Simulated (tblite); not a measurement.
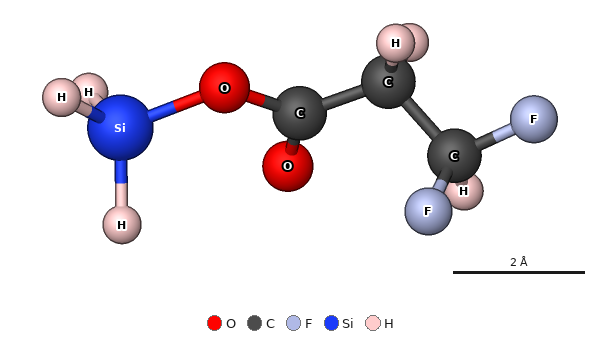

*The structure as given in the input (ball-and-stick view, seen at a tilt).*

Bond lengths as drawn: C–C 1.47 to 1.52 Å, C–F 1.39 to 1.40 Å, C–H 1.10 to 1.12 Å, C–O 1.28 to 1.40 Å, H–Si 1.46 to 1.48 Å and O–Si 1.75 Å.

Run report: C3H6F2O2Si, geometry relaxation (part 1 of 2)

C3H6F2O2Si, SMILES O=C(CC(F)F)O[SiH3], computed with GFN2-xTB geometry optimisation, gas phase (tblite 0.8.0).

It belongs to a series of runs on one base structure; here: H on C replaced by CHF2.

### The input
```
{"job": {"kind": "relax", "xc": "GFN2-xTB", "basis": "xTB"}, "charge": 0, "multiplicity": 1}
O      0.385800    -0.815900    -0.747000
C      0.124300    -0.294300     0.387400
C     -1.242000    -0.373300     0.926300
C     -2.286000     0.056900    -0.087900
F     -2.029100     1.392900    -0.423900
F     -3.515900     0.027500     0.548600
O      1.199300     0.305400     1.056000
Si     2.805300     0.372500     0.363800
H     -1.447400    -1.462300     1.095000
H     -1.435900     0.210300     1.842500
H     -2.344200    -0.592000    -0.972900
H      3.442200    -0.961600     0.332200
H      3.594200     1.237200     1.240000
H      2.748800     0.896200    -1.022100
```

The first line tells a small driver script what to run in tblite; the rest is the geometry in Å.

Hardware: 1 CPU thread, shared host.

Command:
```bash
OMP_NUM_THREADS=1 python <driver script> task.json out
```

### What the program printed
```
step      E/eV     max force
  0    -785.16144    5.825
  1    -785.45308    4.893
  2    -785.60199    1.272
  3    -785.64063    0.655
  4    -785.71101    0.888
  5    -785.73809    0.670
  6    -785.78888    0.460
  7    -785.82803    0.452
  8    -785.86891    0.634
  9    -785.88981    0.454
 10    -785.90442    0.367
 11    -785.91405    0.274
 12    -785.92194    0.321
 13    -785.92764    0.199
 14    -785.93086    0.136
 15    -785.93248    0.114
 16    -785.93356    0.101
 17    -785.93456    0.105
 18    -785.93563    0.101
 19    -785.93680    0.120
 20    -785.93797    0.129
 21    -785.93892    0.100
 22    -785.93961    0.069
 23    -785.94023    0.075
 24    -785.94092    0.086
 25    -785.94174    0.093
 26    -785.94260    0.070
 27    -785.94342    0.079
 28    -785.94421    0.089
 29    -785.94501    0.077
 30    -785.94579    0.067
 31    -785.94645    0.059
 32    -785.94694    0.050
 33    -785.94729    0.051
 34    -785.94755    0.041
 35    -785.94775    0.040
 36    -785.94793    0.032
 37    -785.94809    0.043
 38    -785.94822    0.037
 39    -785.94832    0.033
 40    -785.94841    0.027
 41    -785.94849    0.027
 42    -785.94859    0.031
 43    -785.94871    0.027
 44    -785.94881    0.031
 45    -785.94889    0.027
 46    -785.94897    0.026
 47    -785.94906    0.022
 48    -785.94914    0.018
 49    -785.94920    0.016
 50    -785.94923    0.014
 51    -785.94926    0.014
 52    -785.94929    0.015
 53    -785.94934    0.016
 54    -785.94938    0.017
 55    -785.94943    0.024
 56    -785.94950    0.028
 57    -785.94961    0.028
 58    -785.94973    0.030
 59    -785.94986    0.028
 60    -785.94998    0.031
 61    -785.95015    0.038
 62    -785.95045    0.054
 63    -785.95091    0.070
 64    -785.95144    0.057
 65    -785.95186    0.041
 66    -785.95208    0.029
 67    -785.95219    0.036
 68    -785.95229    0.033
 69    -785.95238    0.029
 70    -785.95248    0.022
 71    -785.95259    0.025
 72    -785.95266    0.028
 73    -785.95272    0.023
 74    -785.95279    0.021
 75    -785.95288    0.027
 76    -785.95299    0.028
 77    -785.95311    0.034
 78    -785.95323    0.037
 79    -785.95337    0.030
 80    -785.95354    0.037
 81    -785.95371    0.035
 82    -785.95387    0.038
 83    -785.95404    0.039
 84    -785.95427    0.036
 85    -785.95459    0.049
 86    -785.95495    0.056
 87    -785.95522    0.040
 88    -785.95519    0.051
 89    -785.95541    0.019
 90    -785.95544    0.018
 91    -785.95554    0.020
 92    -785.95559    0.023
 93    -785.95567    0.021
 94    -785.95571    0.015
 95    -785.95573    0.010
 96    -785.95575    0.012
 97    -785.95577    0.013
 98    -785.95582    0.020
 99    -785.95590    0.025
100    -785.95604    0.027
101    -785.95619    0.030
102    -785.95632    0.026
103    -785.95641    0.017
104    -785.95645    0.020
105    -785.95649    0.023
106    -785.95653    0.028
107    -785.95663    0.037
108    -785.95668    0.019
109    -785.95673    0.013
110    -785.95675    0.007
```

### Trajectory as extended XYZ (Å, eV, eV/Å), 16 of the 111 frames kept, from step=0 to step=110
```
14
Properties=species:S:1:pos:R:3:forces:R:3 step=0 energy=-785.16144
O     0.3858   -0.8159   -0.7470   -1.0240   1.7370   3.8530
C     0.1243   -0.2943    0.3874    4.4390  -0.7080  -3.7050
C    -1.2420   -0.3733    0.9263   -0.6250  -0.6290   1.0280
C    -2.2860    0.0569   -0.0879   -0.3200   1.2080   0.4020
F    -2.0291    1.3929   -0.4239   -0.6400  -1.5010   0.0690
F    -3.5159    0.0275    0.5486    0.8580   0.1920  -0.7100
O     1.1993    0.3054    1.0560   -1.6040  -1.0280  -1.2640
Si    2.8053    0.3725    0.3638   -0.6600  -0.2640  -0.3400
H    -1.4474   -1.4623    1.0950    0.1720   0.7030   0.2290
H    -1.4359    0.2103    1.8425    0.3870  -0.2550  -0.2130
H    -2.3442   -0.5920   -0.9729    0.0350   0.4600  -0.0830
H     3.4422   -0.9616    0.3322   -0.4020   0.1810   0.1160
H     3.5942    1.2372    1.2400   -0.4480  -0.0030   0.1250
H     2.7488    0.8962   -1.0221   -0.1660  -0.0920   0.4930
14
Properties=species:S:1:pos:R:3:forces:R:3 step=7 energy=-785.82803
O     0.4134   -0.8185   -0.7850   -0.0800   0.1740   0.4090
C     0.2219   -0.3200    0.2982   -0.2520  -0.1270  -0.2460
C    -1.1711   -0.3703    0.9516   -0.0780   0.0300  -0.2550
C    -2.2417    0.0702   -0.0524   -0.1310   0.2220  -0.2920
F    -2.0852    1.3522   -0.4588    0.3100   0.1710   0.1860
F    -3.4756    0.0497    0.5066    0.0380  -0.2080   0.2220
O     1.1741    0.2703    0.9864   -0.3120  -0.0800   0.0650
Si    2.7245    0.3468    0.3541    0.1350  -0.0070  -0.2010
H    -1.3888   -1.4138    1.1833    0.0590  -0.1210   0.0080
H    -1.2920    0.1990    1.8748    0.3490   0.1960  -0.1450
H    -2.2948   -0.5191   -0.9792    0.1930  -0.2660   0.1030
H     3.3242   -0.9700    0.3649   -0.0600  -0.2920   0.0100
H     3.4107    1.2188    1.2712   -0.0820   0.2250   0.3500
H     2.6798    0.9041   -0.9779   -0.0890   0.0850  -0.2140
14
Properties=species:S:1:pos:R:3:forces:R:3 step=15 energy=-785.93248
O     0.4118   -0.8302   -0.8206    0.0390   0.0240   0.0320
C     0.2125   -0.3389    0.2593   -0.0450  -0.0810  -0.0660
C    -1.1465   -0.3677    0.9344   -0.0080   0.0000   0.0020
C    -2.2180    0.0781   -0.0487   -0.0120   0.0200  -0.0470
F    -2.0394    1.3686   -0.4131    0.0300   0.0340   0.0300
F    -3.4465    0.0214    0.5177   -0.0020  -0.0400   0.0260
O     1.1432    0.2542    0.9662   -0.0290  -0.0240  -0.0680
Si    2.7012    0.3439    0.3433    0.0040   0.0110  -0.0100
H    -1.3669   -1.3994    1.2126   -0.0180  -0.0120   0.0970
H    -1.1398    0.2679    1.8182   -0.0440   0.0420   0.0280
H    -2.2302   -0.5334   -0.9624    0.0020   0.0010  -0.0340
H     3.2309   -1.0146    0.3746    0.0220   0.0190  -0.0380
H     3.2599    1.2318    1.3484    0.0150   0.0130   0.0420
H     2.6270    0.9180   -0.9918    0.0480  -0.0070   0.0060
14
Properties=species:S:1:pos:R:3:forces:R:3 step=22 energy=-785.93961
O     0.4060   -0.8466   -0.8334   -0.0540  -0.0220   0.0370
C     0.2057   -0.3573    0.2462    0.0120  -0.0260   0.0100
C    -1.1484   -0.3737    0.9352    0.0020   0.0100   0.0170
C    -2.2146    0.0736   -0.0495   -0.0350   0.0130  -0.0240
F    -2.0295    1.3715   -0.3863   -0.0250   0.0200  -0.0020
F    -3.4424    0.0046    0.5159   -0.0470  -0.0080  -0.0050
O     1.1359    0.2471    0.9452    0.0240  -0.0010  -0.0020
Si    2.7004    0.3521    0.3469    0.0340  -0.0040  -0.0210
H    -1.3809   -1.3887    1.2611    0.0110  -0.0280  -0.0170
H    -1.1451    0.2904    1.7989    0.0440   0.0400   0.0270
H    -2.2252   -0.5197   -0.9743    0.0100  -0.0120  -0.0330
H     3.2374   -1.0045    0.3529    0.0230   0.0170   0.0030
H     3.2455    1.2307    1.3719   -0.0240  -0.0270  -0.0140
H     2.6545    0.9202   -0.9927    0.0230   0.0280   0.0250
14
Properties=species:S:1:pos:R:3:forces:R:3 step=29 energy=-785.94501
O     0.3721   -0.8911   -0.8277   -0.0240  -0.0590  -0.0430
C     0.1941   -0.3799    0.2446    0.0510   0.0170  -0.0490
C    -1.1548   -0.3648    0.9456    0.0330   0.0150  -0.0350
C    -2.2215    0.0733   -0.0491   -0.0080   0.0270   0.0140
F    -2.0512    1.3789   -0.3657   -0.0170   0.0260  -0.0080
F    -3.4572   -0.0185    0.4956   -0.0110  -0.0250   0.0190
O     1.1418    0.2283    0.9171   -0.0160   0.0150   0.0500
Si    2.7105    0.3524    0.3401    0.0230   0.0040   0.0180
H    -1.3860   -1.3748    1.2915   -0.0300   0.0440  -0.0020
H    -1.1262    0.3234    1.7918   -0.0330  -0.0270  -0.0060
H    -2.2146   -0.5036   -0.9865    0.0430  -0.0240   0.0480
H     3.2709   -0.9940    0.3342    0.0110   0.0020  -0.0050
H     3.2231    1.2178    1.3930   -0.0080  -0.0200  -0.0140
H     2.6983    0.9521   -0.9866   -0.0160   0.0060   0.0140
14
Properties=species:S:1:pos:R:3:forces:R:3 step=37 energy=-785.94809
O     0.3525   -0.9327   -0.8285   -0.0020  -0.0140  -0.0110
C     0.1904   -0.3958    0.2335    0.0160   0.0020  -0.0150
C    -1.1540   -0.3498    0.9444    0.0150   0.0020   0.0020
C    -2.2249    0.0803   -0.0466    0.0040  -0.0010   0.0040
F    -2.0824    1.3909   -0.3558   -0.0090  -0.0040  -0.0140
F    -3.4610   -0.0426    0.4918    0.0010  -0.0180   0.0010
O     1.1462    0.2135    0.8939   -0.0170   0.0080   0.0390
Si    2.7198    0.3506    0.3407    0.0040   0.0050   0.0080
H    -1.4007   -1.3505    1.3045   -0.0060  -0.0010  -0.0020
H    -1.1172    0.3430    1.7850    0.0070   0.0190   0.0030
H    -2.1913   -0.4998   -0.9808   -0.0210   0.0160  -0.0070
H     3.2973   -0.9875    0.3190    0.0080  -0.0100  -0.0040
H     3.2092    1.2056    1.4109    0.0120  -0.0060   0.0080
H     2.7154    0.9744   -0.9741   -0.0120   0.0030  -0.0140
14
Properties=species:S:1:pos:R:3:forces:R:3 step=44 energy=-785.94881
O     0.3559   -0.9411   -0.8255    0.0190   0.0000  -0.0060
C     0.1935   -0.3985    0.2334   -0.0050   0.0060   0.0050
C    -1.1520   -0.3434    0.9409   -0.0070  -0.0010   0.0020
C    -2.2276    0.0814   -0.0483    0.0050  -0.0110   0.0010
F    -2.0974    1.3928   -0.3591   -0.0240  -0.0070   0.0190
F    -3.4599   -0.0579    0.4963    0.0070   0.0230  -0.0110
O     1.1483    0.2100    0.8972   -0.0050  -0.0070   0.0050
Si    2.7220    0.3504    0.3435    0.0060  -0.0020   0.0020
H    -1.4055   -1.3414    1.3051    0.0150   0.0070   0.0060
H    -1.1110    0.3534    1.7789   -0.0080   0.0060  -0.0120
H    -2.1965   -0.4946   -0.9850    0.0040  -0.0090  -0.0020
H     3.3049   -0.9856    0.3127    0.0000  -0.0070  -0.0020
H     3.2170    1.1973    1.4185   -0.0010  -0.0070  -0.0060
H     2.7076    0.9766   -0.9707   -0.0040   0.0080   0.0000
14
Properties=species:S:1:pos:R:3:forces:R:3 step=51 energy=-785.94926
O     0.3644   -0.9445   -0.8234   -0.0020   0.0080  -0.0020
C     0.1966   -0.3995    0.2335   -0.0090   0.0080   0.0080
C    -1.1511   -0.3384    0.9368   -0.0070   0.0030   0.0060
C    -2.2311    0.0800   -0.0505    0.0030  -0.0040   0.0050
F    -2.1129    1.3939   -0.3552    0.0030  -0.0080  -0.0080
F    -3.4619   -0.0656    0.4961    0.0070  -0.0090  -0.0040
O     1.1505    0.2052    0.9026    0.0020  -0.0040  -0.0080
Si    2.7230    0.3474    0.3445    0.0060  -0.0020   0.0030
H    -1.4012   -1.3335    1.3111    0.0040   0.0070   0.0020
H    -1.1100    0.3660    1.7683   -0.0040   0.0010  -0.0020
H    -2.1987   -0.4942   -0.9884    0.0040   0.0060   0.0030
H     3.3091   -0.9872    0.3061   -0.0060  -0.0040  -0.0060
H     3.2218    1.1882    1.4224   -0.0010  -0.0030  -0.0040
H     2.7008    0.9817   -0.9662    0.0000   0.0020   0.0080
```

The GFN2-xTB geometry optimisation behind this (14 atoms in its input) needed 1.3 s of wall time on one thread of Intel Xeon at 2.5 GHz, with a peak memory of 0.18 GiB. The machine was shared with other jobs.
